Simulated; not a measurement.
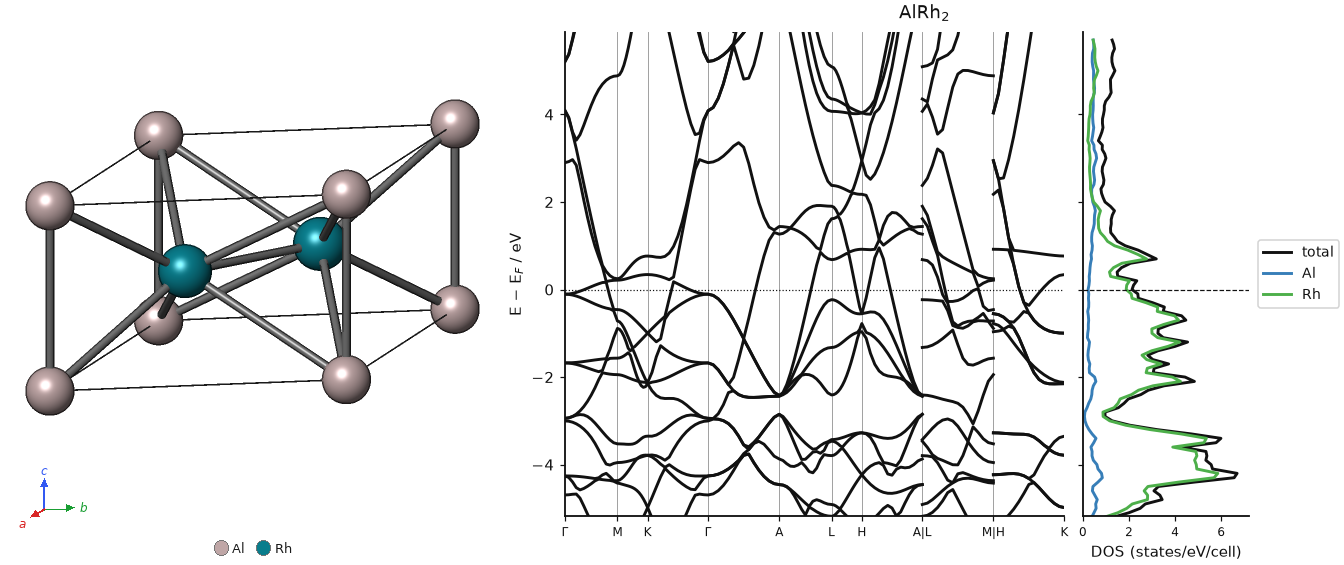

Band structure and density of states, beside the structure. Energies are counted from the Fermi level. The partial curves are projected on Löwdin-orthogonalised atomic shells.

System: AlRh2, space group P6/mmm (No. 191), 3 atoms in the cell.

```xyz
3
Lattice="4.2965 0.0000 0.0000 -2.1483 3.7209 0.0000 0.0000 0.0000 2.7412" Properties=species:S:1:pos:R:3 pbc="T T T"
Al    0.0000    0.0000    0.0000
Rh    0.0000    2.4806    1.3706
Rh    2.1483    1.2403    1.3706
```

Level of theory: DFT PBE, scalar-relativistic, plane waves, PAW, no spin polarisation, 12×12×16 k mesh, 420 eV cutoff.

Q: Metal, semiconductor or insulator?

A: A metal: 3 bands cross the Fermi level along this path.

Q: What carries the states at the Fermi level?

A: By projected weight, the states within 0.3 eV of the Fermi level are Rh (90 %).

Q: What is the density of states at the Fermi level?

A: The density of states at the Fermi level is about 2.3 per eV and cell (mean within 0.25 eV), or 0.76 per atom.

Q: On which lines of the path do bands cross the Fermi level?

A: Bands cross the Fermi level on Γ–M, K–Γ, Γ–A, A–L, L–H, H–A, L–M and H–K, and not on M–K.

The structure is an invented one, so it need not be a known or stable phase.

Run time: the PBE single point behind this (3 atoms in its input) took 46 s on one thread of Arm Neoverse V1, with a peak memory of 0.45 GiB. Launch command: `dft run input.yaml --threads 1 --pin off --max-ram 2560MiB --backend cpu --events-out ev --progress --plain --runs-dir out`. The host was shared, so the time is rough. The program was a development build.
